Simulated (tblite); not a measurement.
# Geometry relaxation of C5H11Si2 (part 1 of 4)

C5H11Si2, multiplicity 2, SMILES [CH2]C(=C)[SiH]1C[SiH2]C1, computed with GFN2-xTB geometry optimisation, gas phase (tblite 0.8.0).

It belongs to a series of runs on one base structure; here: H removed from sp3 C.

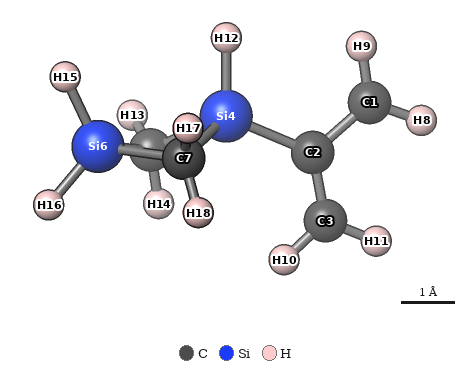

Fig. 1: The structure as given in the input (ball-and-stick view, seen at a tilt; atoms are numbered from 1 in the order of the input). Bond lengths as drawn: C–C 1.33 to 1.46 Å, C–H 1.08 to 1.10 Å, C–Si 1.85 to 1.90 Å and H–Si 1.47 to 1.50 Å.

**The input**
```
{"job": {"kind": "relax", "xc": "GFN2-xTB", "basis": "xTB"}, "charge": 0, "multiplicity": 2}
C      2.760400    -0.314900     0.800200
C      1.640400     0.006400    -0.082600
C      1.887300     0.422900    -1.322400
Si    -0.058000    -0.203300     0.611200
C     -1.206100     1.284700     0.377200
Si    -2.582800    -0.003000     0.110300
C     -1.239300    -1.209900    -0.487500
H      3.780700    -0.202900     0.457500
H      2.603800    -0.660600     1.819800
H      1.072200     0.672600    -2.012400
H      2.884700     0.542200    -1.712800
H     -0.052700    -0.694500     2.028400
H     -1.330800     1.932200     1.251900
H     -0.980200     1.875200    -0.525000
H     -3.222500    -0.418500     1.385100
H     -3.554900     0.372200    -0.928200
H     -1.383200    -2.249600    -0.183700
H     -1.027900    -1.144700    -1.552000
```

The first line tells a small driver script what to run in tblite; the rest is the geometry in Å.

Machine: 1 CPU thread, shared host.

Launch command:
```bash
OMP_NUM_THREADS=1 python <driver script> task.json out
```

**What the program printed**
```
step      E/eV     max force
  0    -533.67760    4.067
  1    -533.88091    1.004
  2    -533.91958    0.531
  3    -533.95024    0.457
  4    -533.96601    0.471
  5    -533.98579    0.266
  6    -533.99206    0.160
  7    -533.99735    0.154
  8    -534.00172    0.174
  9    -534.00593    0.146
 10    -534.00940    0.136
 11    -534.01304    0.153
 12    -534.01721    0.152
 13    -534.02143    0.159
 14    -534.02442    0.125
 15    -534.02604    0.095
 16    -534.02710    0.085
 17    -534.02829    0.090
 18    -534.02980    0.090
 19    -534.03159    0.119
 20    -534.03356    0.111
 21    -534.03575    0.157
 22    -534.03812    0.176
 23    -534.04040    0.133
 24    -534.04228    0.153
 25    -534.04397    0.125
 26    -534.04601    0.182
 27    -534.04864    0.210
 28    -534.05123    0.157
 29    -534.05309    0.111
 30    -534.05443    0.110
 31    -534.05587    0.124
 32    -534.05793    0.161
 33    -534.06025    0.160
 34    -534.06203    0.128
 35    -534.06318    0.079
 36    -534.06425    0.086
 37    -534.06557    0.124
 38    -534.06702    0.136
 39    -534.06844    0.119
 40    -534.06990    0.096
 41    -534.07165    0.142
 42    -534.07334    0.162
 43    -534.07510    0.124
 44    -534.07643    0.074
 45    -534.07765    0.072
 46    -534.07831    0.075
 47    -534.08013    0.113
 48    -534.08176    0.116
 49    -534.08352    0.088
 50    -534.08468    0.075
 51    -534.08557    0.082
 52    -534.08674    0.107
 53    -534.08883    0.129
 54    -534.09208    0.167
 55    -534.09619    0.167
 56    -534.09699    0.263
 57    -534.10101    0.133
 58    -534.10384    0.116
 59    -534.10629    0.108
 60    -534.10935    0.136
 61    -534.11149    0.115
 62    -534.11315    0.120
 63    -534.11399    0.074
 64    -534.11477    0.070
 65    -534.11642    0.069
 66    -534.11710    0.084
 67    -534.11776    0.061
 68    -534.11815    0.044
 69    -534.11836    0.027
 70    -534.11844    0.020
 71    -534.11851    0.024
 72    -534.11858    0.029
 73    -534.11865    0.028
 74    -534.11871    0.024
 75    -534.11877    0.020
 76    -534.11884    0.024
 77    -534.11893    0.030
 78    -534.11904    0.033
 79    -534.11914    0.031
 80    -534.11926    0.022
 81    -534.11937    0.020
 82    -534.11943    0.017
 83    -534.11947    0.018
 84    -534.11949    0.015
 85    -534.11950    0.011
 86    -534.11952    0.007
```

**Trajectory as extended XYZ (Å, eV, eV/Å), 45 of the 87 frames kept, from step=0 to step=86**
```
18
Properties=species:S:1:pos:R:3:forces:R:3 step=0 energy=-533.67760
C     2.7604   -0.3149    0.8002   -1.5590   0.4180  -1.0590
C     1.6404    0.0064   -0.0826    2.7040  -1.0310   2.8580
C     1.8873    0.4229   -1.3224   -0.3110   0.6480  -1.8330
Si   -0.0580   -0.2033    0.6112    0.1630  -0.2700   0.5050
C    -1.2061    1.2847    0.3772   -0.2330   0.3370   0.3590
Si   -2.5828   -0.0030    0.1103   -0.8820   0.1960  -0.4020
C    -1.2393   -1.2099   -0.4875   -0.2520  -0.4370   0.5400
H     3.7807   -0.2029    0.4575   -0.2470  -0.0260   0.0470
H     2.6038   -0.6606    1.8198   -0.0130   0.1820  -0.5400
H     1.0722    0.6726   -2.0124    0.4340  -0.1300   0.3550
H     2.8847    0.5422   -1.7128    0.0360  -0.0090   0.0030
H    -0.0527   -0.6945    2.0284    0.0470   0.1670  -0.4920
H    -1.3308    1.9322    1.2519    0.0950   0.0540  -0.4780
H    -0.9802    1.8752   -0.5250   -0.1420  -0.1560   0.5870
H    -3.2225   -0.4185    1.3851    0.1790   0.1150  -0.4120
H    -3.5549    0.3722   -0.9282   -0.0480  -0.0600   0.1640
H    -1.3832   -2.2496   -0.1837    0.0750   0.1510  -0.3660
H    -1.0279   -1.1447   -1.5520   -0.0440  -0.1470   0.1630
18
Properties=species:S:1:pos:R:3:forces:R:3 step=2 energy=-533.91958
C     2.7415   -0.3088    0.7859    0.4930  -0.0480   0.1910
C     1.6925   -0.0084   -0.0427   -0.0480   0.0360  -0.1370
C     1.8841    0.4291   -1.3387    0.1890  -0.0540   0.1900
Si   -0.0507   -0.2086    0.6212    0.3260   0.0100  -0.0650
C    -1.2126    1.2872    0.3850   -0.1430  -0.2770   0.1420
Si   -2.6022    0.0022    0.1004   -0.1730   0.1070  -0.1760
C    -1.2458   -1.2160   -0.4750   -0.1300   0.0980   0.2350
H     3.7700   -0.2039    0.4595   -0.1490  -0.0170   0.0170
H     2.6030   -0.6549    1.8028   -0.0680   0.1020  -0.3000
H     1.0764    0.6710   -2.0079    0.0090  -0.0490   0.1400
H     2.8872    0.5428   -1.7152    0.0140   0.0340  -0.1150
H    -0.0516   -0.6906    2.0169    0.0400   0.0470  -0.1380
H    -1.3287    1.9364    1.2419    0.0160   0.2390  -0.0890
H    -0.9839    1.8717   -0.5096   -0.0770  -0.0410   0.3290
H    -3.2182   -0.4154    1.3739    0.0560   0.0740  -0.2660
H    -3.5586    0.3712   -0.9257   -0.2820   0.0320  -0.0980
H    -1.3818   -2.2497   -0.1927   -0.0070  -0.1830  -0.1750
H    -1.0296   -1.1490   -1.5449   -0.0650  -0.1110   0.3140
18
Properties=species:S:1:pos:R:3:forces:R:3 step=4 energy=-533.96601
C     2.7570   -0.3081    0.7881    0.0030   0.0330  -0.0800
C     1.7089   -0.0100   -0.0411   -0.1930   0.0030   0.0040
C     1.8935    0.4268   -1.3297    0.1060   0.1000  -0.2860
Si   -0.0331   -0.2094    0.6197   -0.0670   0.0380  -0.1360
C    -1.2217    1.2729    0.3963    0.0270  -0.0280   0.1390
Si   -2.6169    0.0095    0.0872    0.0180   0.0110  -0.1040
C    -1.2546   -1.2134   -0.4575   -0.0090  -0.0780   0.1170
H     3.7651   -0.2046    0.4593    0.4560   0.0290  -0.1140
H     2.5986   -0.6491    1.7857   -0.0460  -0.0870   0.2570
H     1.0779    0.6676   -1.9982    0.1140  -0.0810   0.2330
H     2.8900    0.5451   -1.7231    0.0270   0.0240  -0.0750
H    -0.0484   -0.6870    2.0064    0.0810  -0.0130   0.0370
H    -1.3275    1.9511    1.2341   -0.0330   0.0720   0.0120
H    -0.9895    1.8681   -0.4863   -0.0360  -0.0460   0.1110
H    -3.2145   -0.4103    1.3555   -0.0770   0.0210  -0.0860
H    -3.5775    0.3732   -0.9318   -0.2920   0.0560  -0.1570
H    -1.3821   -2.2597   -0.2052   -0.0450  -0.0450  -0.0360
H    -1.0340   -1.1563   -1.5244   -0.0360  -0.0090   0.1660
18
Properties=species:S:1:pos:R:3:forces:R:3 step=6 energy=-533.99206
C     2.7684   -0.3057    0.7849    0.0920  -0.0180   0.0280
C     1.7162   -0.0095   -0.0439    0.0470   0.0160  -0.0230
C     1.9065    0.4283   -1.3324    0.0570   0.0160  -0.0640
Si   -0.0268   -0.2088    0.6133   -0.1250  -0.0210   0.0590
C    -1.2267    1.2632    0.4123    0.0070   0.1280   0.0070
Si   -2.6280    0.0156    0.0704   -0.0400  -0.0010  -0.0710
C    -1.2617   -1.2172   -0.4387   -0.0110  -0.0900  -0.0370
H     3.7864   -0.2037    0.4533    0.0970  -0.0100   0.0250
H     2.5940   -0.6494    1.7867    0.0830  -0.0080   0.0310
H     1.0827    0.6614   -1.9804   -0.0430   0.0050  -0.0090
H     2.8960    0.5487   -1.7345    0.1010   0.0270  -0.0750
H    -0.0405   -0.6851    2.0008    0.1030  -0.0180   0.0490
H    -1.3291    1.9652    1.2304   -0.0670  -0.0460   0.1380
H    -0.9954    1.8625   -0.4637    0.0190  -0.0110  -0.0820
H    -3.2177   -0.4055    1.3373   -0.1520  -0.0010  -0.0090
H    -3.6084    0.3777   -0.9450   -0.1040   0.0130  -0.0370
H    -1.3857   -2.2698   -0.2150   -0.0790  -0.0320   0.1150
H    -1.0391   -1.1616   -1.5007    0.0140   0.0510  -0.0440
18
Properties=species:S:1:pos:R:3:forces:R:3 step=8 energy=-534.00172
C     2.7779   -0.3056    0.7843    0.0510  -0.0120   0.0160
C     1.7222   -0.0084   -0.0461    0.0930  -0.0010   0.0040
C     1.9155    0.4299   -1.3374    0.0090  -0.0370   0.0970
Si   -0.0317   -0.2095    0.6142    0.1050   0.0010   0.0370
C    -1.2289    1.2672    0.4185   -0.0790  -0.0110  -0.0530
Si   -2.6346    0.0180    0.0596   -0.0550   0.0170   0.0140
C    -1.2655   -1.2239   -0.4343   -0.0550   0.0370  -0.0350
H     3.8020   -0.2041    0.4530   -0.1000  -0.0270   0.0820
H     2.5987   -0.6502    1.7898    0.1260   0.0410  -0.1130
H     1.0821    0.6593   -1.9741   -0.0040   0.0220  -0.0620
H     2.9051    0.5520   -1.7443    0.0140   0.0160  -0.0390
H    -0.0297   -0.6858    2.0027    0.0890  -0.0120   0.0320
H    -1.3348    1.9671    1.2393   -0.0580  -0.0690   0.0780
H    -0.9962    1.8601   -0.4613    0.0280   0.0340  -0.0520
H    -3.2303   -0.4036    1.3290   -0.1230   0.0220  -0.0760
H    -3.6277    0.3804   -0.9527    0.0060  -0.0140   0.0340
H    -1.3930   -2.2762   -0.2101   -0.0710  -0.0060   0.0950
H    -1.0399   -1.1602   -1.4949    0.0220  -0.0010  -0.0600
18
Properties=species:S:1:pos:R:3:forces:R:3 step=10 energy=-534.00940
C     2.7883   -0.3060    0.7837   -0.0240   0.0090  -0.0270
C     1.7322   -0.0079   -0.0463   -0.0120  -0.0060   0.0060
C     1.9237    0.4300   -1.3390   -0.0190  -0.0120   0.0390
Si   -0.0305   -0.2099    0.6169    0.1020   0.0230  -0.0410
C    -1.2352    1.2705    0.4202   -0.0270  -0.1030  -0.0370
Si   -2.6432    0.0208    0.0515   -0.0040   0.0110   0.0410
C    -1.2719   -1.2275   -0.4330   -0.0090   0.0960   0.0200
H     3.8113   -0.2062    0.4577   -0.0200  -0.0080   0.0210
H     2.6119   -0.6490    1.7873    0.0850   0.0080  -0.0200
H     1.0829    0.6587   -1.9720    0.0910   0.0020  -0.0110
H     2.9128    0.5557   -1.7547   -0.0900  -0.0060   0.0240
H    -0.0136   -0.6874    2.0070    0.0720   0.0040  -0.0070
H    -1.3442    1.9625    1.2518   -0.0390  -0.1020  -0.0670
H    -0.9949    1.8604   -0.4628   -0.0050   0.0380   0.0660
H    -3.2509   -0.4005    1.3170   -0.1030   0.0280  -0.0840
H    -3.6437    0.3817   -0.9570    0.0490  -0.0180   0.0420
H    -1.4046   -2.2805   -0.1990   -0.0420   0.1060   0.0160
H    -1.0392   -1.1592   -1.4942   -0.0050  -0.0690   0.0180
18
Properties=species:S:1:pos:R:3:forces:R:3 step=12 energy=-534.01721
C     2.7975   -0.3060    0.7817   -0.0240   0.0100  -0.0140
C     1.7416   -0.0078   -0.0461   -0.0850  -0.0070   0.0130
C     1.9302    0.4293   -1.3378   -0.0260   0.0280  -0.0680
Si   -0.0226   -0.2088    0.6172   -0.0600  -0.0010  -0.0380
C    -1.2427    1.2665    0.4188    0.0890  -0.0690   0.0140
Si   -2.6523    0.0244    0.0462    0.0460  -0.0160  -0.0010
C    -1.2785   -1.2239   -0.4303    0.0650   0.0500   0.0470
H     3.8190   -0.2088    0.4639    0.1080   0.0250  -0.0870
H     2.6323   -0.6472    1.7835   -0.0060  -0.0380   0.1140
H     1.0903    0.6585   -1.9716    0.0540  -0.0020   0.0030
H     2.9140    0.5591   -1.7632   -0.0440  -0.0190   0.0560
H     0.0089   -0.6885    2.0103    0.0530   0.0280  -0.0670
H    -1.3570    1.9488    1.2590   -0.0220  -0.0840  -0.1110
H    -0.9942    1.8638   -0.4590   -0.0410   0.0210   0.1190
H    -3.2810   -0.3953    1.2985   -0.0970   0.0100  -0.0180
H    -3.6555    0.3816   -0.9579    0.0380   0.0030  -0.0080
H    -1.4198   -2.2754   -0.1860   -0.0100   0.1490  -0.0260
H    -1.0389   -1.1638   -1.4922   -0.0360  -0.0860   0.0710
18
Properties=species:S:1:pos:R:3:forces:R:3 step=14 energy=-534.02442
C     2.8064   -0.3056    0.7796    0.0280  -0.0040   0.0290
C     1.7471   -0.0080   -0.0459   -0.0090  -0.0080   0.0140
C     1.9348    0.4292   -1.3374   -0.0200   0.0160  -0.0350
Si   -0.0167   -0.2081    0.6155   -0.0730  -0.0280   0.0100
C    -1.2453    1.2572    0.4182    0.0790   0.0150   0.0370
Si   -2.6589    0.0270    0.0411    0.0240  -0.0250  -0.0200
C    -1.2813   -1.2164   -0.4247    0.0510  -0.0260   0.0130
H     3.8308   -0.2099    0.4646    0.0340   0.0350  -0.1150
H     2.6522   -0.6471    1.7849   -0.0540  -0.0210   0.0630
H     1.0999    0.6587   -1.9724   -0.0600   0.0120  -0.0340
H     2.9132    0.5611   -1.7679    0.0620  -0.0210   0.0550
H     0.0348   -0.6876    2.0086    0.0250   0.0290  -0.0680
H    -1.3712    1.9303    1.2596   -0.0050   0.0000   0.0060
H    -0.9961    1.8691   -0.4473   -0.0310   0.0240   0.0480
H    -3.3174   -0.3892    1.2783   -0.0650   0.0000   0.0210
H    -3.6642    0.3816   -0.9594    0.0330   0.0230  -0.0600
H    -1.4357   -2.2615   -0.1745    0.0090   0.0260   0.0130
H    -1.0411   -1.1745   -1.4859   -0.0280  -0.0480   0.0220
18
Properties=species:S:1:pos:R:3:forces:R:3 step=16 energy=-534.02710
C     2.8102   -0.3055    0.7802    0.0100   0.0010   0.0030
C     1.7483   -0.0085   -0.0454    0.0320  -0.0020  -0.0050
C     1.9351    0.4297   -1.3382   -0.0050  -0.0070   0.0240
Si   -0.0171   -0.2091    0.6148    0.0440  -0.0020  -0.0080
C    -1.2425    1.2542    0.4201   -0.0230   0.0250   0.0240
Si   -2.6597    0.0267    0.0390   -0.0070   0.0000   0.0060
C    -1.2798   -1.2149   -0.4220   -0.0160  -0.0340  -0.0090
H     3.8355   -0.2082    0.4582   -0.0600   0.0190  -0.0570
H     2.6553   -0.6481    1.7881   -0.0200   0.0130  -0.0360
H     1.1000    0.6594   -1.9744   -0.0310   0.0040  -0.0120
H     2.9158    0.5604   -1.7657    0.0320  -0.0170   0.0500
H     0.0441   -0.6857    2.0044    0.0110   0.0030  -0.0020
H    -1.3758    1.9248    1.2601    0.0060   0.0280   0.0730
H    -0.9985    1.8724   -0.4406   -0.0040   0.0300  -0.0020
H    -3.3320   -0.3871    1.2727   -0.0290   0.0090  -0.0130
H    -3.6644    0.3829   -0.9633    0.0540   0.0190  -0.0530
H    -1.4399   -2.2562   -0.1703    0.0110  -0.0640   0.0480
H    -1.0433   -1.1809   -1.4827   -0.0050  -0.0250  -0.0280
18
Properties=species:S:1:pos:R:3:forces:R:3 step=18 energy=-534.02980
C     2.8145   -0.3052    0.7806   -0.0410   0.0150  -0.0550
C     1.7514   -0.0093   -0.0449   -0.0200   0.0080  -0.0270
C     1.9350    0.4302   -1.3386    0.0180  -0.0120   0.0250
Si   -0.0151   -0.2102    0.6132    0.0500   0.0350  -0.0380
C    -1.2413    1.2542    0.4243   -0.0770   0.0110   0.0110
Si   -2.6607    0.0262    0.0371   -0.0070   0.0240   0.0210
C    -1.2794   -1.2172   -0.4201   -0.0480  -0.0230  -0.0030
H     3.8360   -0.2046    0.4463   -0.0590  -0.0010   0.0100
H     2.6567   -0.6482    1.7890    0.0300   0.0270  -0.0800
H     1.0979    0.6602   -1.9768    0.0650  -0.0170   0.0460
H     2.9210    0.5581   -1.7589   -0.0390  -0.0050   0.0240
H     0.0546   -0.6837    2.0002    0.0000  -0.0200   0.0520
H    -1.3797    1.9214    1.2672    0.0250   0.0060   0.0580
H    -1.0013    1.8783   -0.4339    0.0030   0.0140   0.0130
H    -3.3497   -0.3842    1.2660    0.0070   0.0180  -0.0510
H    -3.6596    0.3861   -0.9724    0.0760   0.0100  -0.0340
H    -1.4431   -2.2563   -0.1615    0.0210  -0.0640   0.0420
H    -1.0462   -1.1898   -1.4819    0.0000  -0.0260  -0.0170
```

The GFN2-xTB geometry optimisation behind this (18 atoms in its input) needed 0.72 s of wall time on one thread of Arm Neoverse V1, with a peak memory of 0.18 GiB. The machine was shared, so the time is rough.
